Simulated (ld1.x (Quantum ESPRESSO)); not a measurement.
# Pseudopotential generation for molybdenum: ultrasoft, PBE

Aim: build the potential from the settings below, then test how well it stands in for the atom: other configurations, scattering, ghost states and the plane-wave cutoff that it needs.

Program: ld1.x (Quantum ESPRESSO) 7.5. Reference atom: PBE, fully relativistic, spherical and spin-unpolarised. All values are calculated.

## (1) Settings

Typed settings, in words:

```json
{
  "element": "molybdenum (Mo, Z = 42)",
  "type": "ultrasoft",
  "frozen core": "[Kr]",
  "valence charge": "6",
  "reference configuration": "4d4 5s0 5p0 (charge +2)",
  "partial waves": "5s (bound, empty): rcut 1.80, rcutus 2.40 bohr; 5s channel at -0.35 Ry: rcut 1.80, rcutus 2.40 bohr; 5p (bound, empty): rcut 2.05, rcutus 2.65 bohr; 5p channel at -0.6 Ry: rcut 2.05, rcutus 2.65 bohr; 4d (bound): rcut 1.60, rcutus 1.75 bohr; 4d channel at -0.8 Ry: rcut 1.60, rcutus 1.75 bohr",
  "local potential": "all-electron potential smoothed inside 1.50 bohr (lloc = -1)",
  "core correction": "a·sin(br)/r model core inside 0.95 bohr",
  "augmentation charge": "PSQ, inside the norm-conserving radii"
}
```

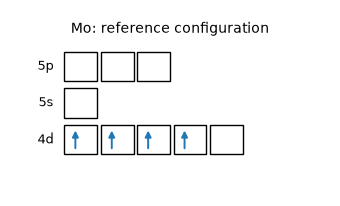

The outer shells as boxes. The arrows follow Hund's rule for the drawing; the calculation itself is spin-unpolarised.

An earlier all-electron run gives the scale for the radii.

All-electron outer shells of the reference configuration (PBE, scalar-relativistic, ld1.x):

```json
{"shell": "4p", "level (eV)": "-56.75", "outermost node (bohr)": "0.52", "outermost maximum (bohr)": "1.06"}
{"shell": "4d", "level (eV)": "-20.83", "outermost node (bohr)": "0.53", "outermost maximum (bohr)": "1.35"}
{"shell": "5s", "level (eV)": "-17.70", "outermost node (bohr)": "1.32", "outermost maximum (bohr)": "2.62"}
{"shell": "5p", "level (eV)": "-12.69", "outermost node (bohr)": "1.49", "outermost maximum (bohr)": "3.12"}
{"shell": "4f", "level (eV)": "-4.24", "outermost node (bohr)": "–", "outermost maximum (bohr)": "5.41"}
```

## (2) The generation run

Mo.in

```
 &input
   title='Mo', zed=42., rel=2, dft='PBE', iswitch=3,
   config='[Kr] 4d4 5s0 5p0', rel_dist='average',
   nld=5, rlderiv=2.90, eminld=-4.0, emaxld=5.0, deld=0.02
 /
 &inputp
   pseudotype=3, tm=.true., lloc=-1, rcloc=1.50,
   nlcc=.true., rcore=0.95,
   which_augfun='PSQ', rmatch_augfun_nc=.true.,
   file_pseudopw='Mo.UPF', file_wfcaegen='ae.wfc', file_wfcncgen='nc.wfc', file_beta='beta', file_chi='chi', file_wfcusgen='us.wfc'
 /
6
5S  1  0   0.00   0.00  1.80  2.40  0.0
5S  1  0   0.00  -0.35  1.80  2.40  0.0
5P  2  1   0.00   0.00  2.05  2.65  0.0
5P  2  1   0.00  -0.60  2.05  2.65  0.0
4D  3  2   4.00   0.00  1.60  1.75  0.0
4D  3  2   0.00  -0.80  1.60  1.75  0.0
 &test
   configts(1)='4d4 5s0 5p0'
 /
```

Command:

```bash
$ ld1.x < Mo.in > Mo.out
```

What the program wrote to Mo.out (without the banner and most projector matrices):

```text
     Program LD1 v.7.5
     --------------------------- All-electron run ----------------------------

     Mo
     dirac relativistic calculation

     atomic number is 42.00
     dft =PBE   lsd =0 sic =0 latt =0  beta=0.20 tr2=1.0E-14
     Exchange-correlation= PBE
                           (   1   4   3   4   0   0   0)
     mesh =1229 r(mesh) = 100.71859 a.u. xmin = -7.00 dx = 0.01250
     1 Ry =  13.60569312 eV, c = 137.03599908

     n l j   nl                  e(Ry)          e(Ha)          e(eV)
     Spin orbit split results
     1 0 0.5 1S 1( 2.00)     -1457.6090      -728.8045    -19831.7803
     2 0 0.5 2S 1( 2.00)      -206.9985      -103.4992     -2816.3576
     2 1 0.5 2P 1( 2.00)      -190.5315       -95.2657     -2592.3130
     2 1 1.5 2P 1( 4.00)      -182.6994       -91.3497     -2485.7515
     3 0 0.5 3S 1( 2.00)       -36.3707       -18.1853      -494.8481
     3 1 0.5 3P 1( 2.00)       -30.1054       -15.0527      -409.6055
     3 1 1.5 3P 1( 4.00)       -28.8159       -14.4079      -392.0600
     4 0 0.5 4S 1( 2.00)        -6.0796        -3.0398       -82.7178
     4 1 0.5 4P 1( 2.00)        -4.2961        -2.1480       -58.4510
     4 1 1.5 4P 1( 4.00)        -4.1111        -2.0556       -55.9344
     3 2 1.5 3D 1( 4.00)       -17.7442        -8.8721      -241.4217
     3 2 2.5 3D 1( 6.00)       -17.5000        -8.7500      -238.0998
     4 2 1.5 4D 1( 1.60)        -1.5416        -0.7708       -20.9748
     4 2 2.5 4D 1( 2.40)        -1.5232        -0.7616       -20.7244
     5 0 0.5 5S 1( 0.00)        -1.3010        -0.6505       -17.7005
     5 1 0.5 5P 1( 0.00)        -0.9468        -0.4734       -12.8821
     5 1 1.5 5P 1( 0.00)        -0.9259        -0.4630       -12.5977
     Averaged results
     1 0     1S 1( 2.00)     -1457.6090      -728.8045    -19831.7803
     2 0     2S 1( 2.00)      -206.9985      -103.4992     -2816.3576
     2 1     2P 1( 6.00)      -185.3101       -92.6550     -2521.2720
     3 0     3S 1( 2.00)       -36.3707       -18.1853      -494.8481
     3 1     3P 1( 6.00)       -29.2457       -14.6229      -397.9085
     4 0     4S 1( 2.00)        -6.0796        -3.0398       -82.7178
     4 1     4P 1( 6.00)        -4.1728        -2.0864       -56.7733
     3 2     3D 1(10.00)       -17.5977        -8.7988      -239.4286
     4 2     4D 1( 4.00)        -1.5306        -0.7653       -20.8245
     5 0     5S 1( 0.00)        -1.3010        -0.6505       -17.7005
     5 1     5P 1( 0.00)        -0.9329        -0.4664       -12.6925

     final scf error:  9.7E-15 reached in  27 iterations

     Etot =   -8096.767126 Ry,   -4048.383563 Ha, -110162.128809 eV

     Ekin =    8395.918390 Ry,    4197.959195 Ha,  114232.289097 eV
     Encl =  -19509.187184 Ry,   -9754.593592 Ha, -265436.013909 eV
     Eh   =    3262.904727 Ry,    1631.452363 Ha,   44394.080399 eV
     Exc  =    -246.403058 Ry,    -123.201529 Ha,   -3352.484396 eV

     normalization and overlap integrals

     s(1S/1S) =  1.000000  <r> =   0.0352  <r2> =    0.0017  r(max) =   0.0229
     s(2S/2S) =  1.000000  <r> =   0.1534  <r2> =    0.0278  r(max) =   0.1303
     s(2P/2P) =  1.000000  <r> =   0.1308  <r2> =    0.0210  r(max) =   0.1015
     s(2P/2P) =  1.000000  <r> =   0.1353  <r2> =    0.0224  r(max) =   0.1054
     s(3S/3S) =  1.000000  <r> =   0.4287  <r2> =    0.2106  r(max) =   0.3819
     s(3P/3P) =  1.000000  <r> =   0.4233  <r2> =    0.2088  r(max) =   0.3724
     s(3P/3P) =  1.000000  <r> =   0.4338  <r2> =    0.2191  r(max) =   0.3819
     s(4S/4S) =  1.000000  <r> =   1.1040  <r2> =    1.3812  r(max) =   0.9874
     s(4P/4P) =  1.000000  <r> =   1.2074  <r2> =    1.6692  r(max) =   1.0511
     s(4P/4P) =  1.000000  <r> =   1.2370  <r2> =    1.7522  r(max) =   1.0777
     s(3D/3D) =  1.000000  <r> =   0.4132  <r2> =    0.2055  r(max) =   0.3206
     s(3D/3D) =  1.000000  <r> =   0.4167  <r2> =    0.2088  r(max) =   0.3246
     s(4D/4D) =  1.000000  <r> =   1.7171  <r2> =    3.5192  r(max) =   1.3329
     s(4D/4D) =  1.000000  <r> =   1.7326  <r2> =    3.5830  r(max) =   1.3496
     s(5S/5S) =  1.000000  <r> =   2.9403  <r2> =    9.7082  r(max) =   2.6178
     s(5P/5P) =  1.000000  <r> =   3.4791  <r2> =   13.6097  r(max) =   3.0797
     s(5P/5P) =  1.000000  <r> =   3.5462  <r2> =   14.1303  r(max) =   3.1577

     ------------------------ End of All-electron run ------------------------

     --------------------- Generating US pseudopotential ---------------------

      Generating local potential from pseudized AE potential:
      Matching radius rcloc =   1.5000

      Local pseudo, rcloc= 1.510 Estimated cut-off energy=    10.51 Ry

      Computing core charge for nlcc:

       r > 0.95 : true rho core
       r < 0.95 : rho core = a sin(br)/r    a=  11.96  b=   2.21

      Integrated core pseudo-charge :  10.65

     Fully relativistic calculation: |psi|^2

     Wfc 5S LC norm =  0.99995109 SC norm =  0.00004614 missing  0.00000277

     Wfc 5P LC norm =  0.99996429 SC norm =  0.00003535 missing  0.00000036

     Wfc 5P LC norm =  0.99996537 SC norm =  0.00002974 missing  0.00000489

     Wfc 4D LC norm =  0.99987249 SC norm =  0.00012744 missing  0.00000006

     Wfc 4D LC norm =  0.99987456 SC norm =  0.00012397 missing  0.00000147
      Wfc-us  5S rcutus= 2.429  Estimated cut-off energy=     7.25 Ry
      Wfc-us  5S rcutus= 2.429  Estimated cut-off energy=     8.52 Ry
      Wfc-us  5P rcutus= 2.618  Estimated cut-off energy=    10.39 Ry
      Wfc-us  5P rcutus= 2.618  Estimated cut-off energy=    10.31 Ry
      Wfc-us  5P rcutus= 2.618  Estimated cut-off energy=    10.79 Ry
      Wfc-us  5P rcutus= 2.618  Estimated cut-off energy=    10.67 Ry
      Wfc-us  4D rcutus= 1.755  Estimated cut-off energy=    37.08 Ry
      Wfc-us  4D rcutus= 1.755  Estimated cut-off energy=    37.04 Ry
      Wfc-us  4D rcutus= 1.755  Estimated cut-off energy=    39.64 Ry
      Wfc-us  4D rcutus= 1.755  Estimated cut-off energy=    39.48 Ry

     Q pseudized with Bessel functions
     Expected ecutrho=     164.4890 due to l1=  2   l2=  2

     ------------------- End of pseudopotential generation -------------------

     [... the all-electron block is printed once more ...]


     Computing logarithmic derivative in   2.91130

       Warning: n=1, l=0 expected 0 nodes, found 1
       Setting wfc to zero for this iteration
       (This warning will only be printed once per wavefunction)

       Zero norm: self consistency problem; state:  3 (l=  0, j=0.5)
     Computing logarithmic derivative in   2.91130
     Computing the partial wave expansion
     R is outside the sphere for l=    0 j= 0.50
     R is outside the sphere for l=    0 j= 0.50
     R is outside the sphere for l=    1 j= 0.50
     R is outside the sphere for l=    1 j= 0.50
     R is outside the sphere for l=    1 j= 1.50
     R is outside the sphere for l=    1 j= 1.50
     R is outside the sphere for l=    2 j= 1.50
     R is outside the sphere for l=    2 j= 1.50
     R is outside the sphere for l=    2 j= 2.50
     R is outside the sphere for l=    2 j= 2.50

     ---------------------- Testing the pseudopotential ----------------------

     Mo
     dirac relativistic calculation

     atomic number is 42.00   valence charge is  6.00
     dft =PBE   lsd =0 sic =0 latt =0  beta=0.20 tr2=1.0E-14
     mesh =1229 r(mesh) = 100.71859 xmin = -7.00 dx = 0.01250

     n l  j  nl             e AE (Ry)       e PS (Ry)    De AE-PS (Ry)
     3 2 1.5 4D   1( 1.60)       -1.54162       -1.54162       -0.00000
     3 2 2.5 4D   1( 2.40)       -1.52321       -1.52322        0.00001
     1 0 0.5 5S   1( 0.00)       -1.30097       -1.30097        0.00000
     2 1 0.5 5P   1( 0.00)       -0.94682       -0.94682       -0.00000
     2 1 1.5 5P   1( 0.00)       -0.92591       -0.92592        0.00000

     eps = 7.5E-16  iter =  3

     Etot =   -8096.767126 Ry,   -4048.383563 Ha, -110162.128809 eV
     Etotps =   -29.468778 Ry,     -14.734389 Ha,    -400.943147 eV

     Ekin =      15.491721 Ry,       7.745860 Ha,     210.775597 eV
     Encl =     -36.220881 Ry,     -18.110440 Ha,    -492.810185 eV
     Ehrt =       8.431129 Ry,       4.215565 Ha,     114.711355 eV
     Ecxc =     -20.135997 Ry,     -10.067998 Ha,    -273.964191 eV
     (Ecc =     -15.208601 Ry,      -7.604301 Ha,    -206.923562 eV)
     Epseu=       2.965250 Ry,       1.482625 Ha,      40.344278 eV

     ---------------------- End of pseudopotential test ----------------------
```

Run time: 2.5 s. Hardware: 1 thread, shared host. (Generation and the later configuration tests together.)

[end of part 1 of 2]
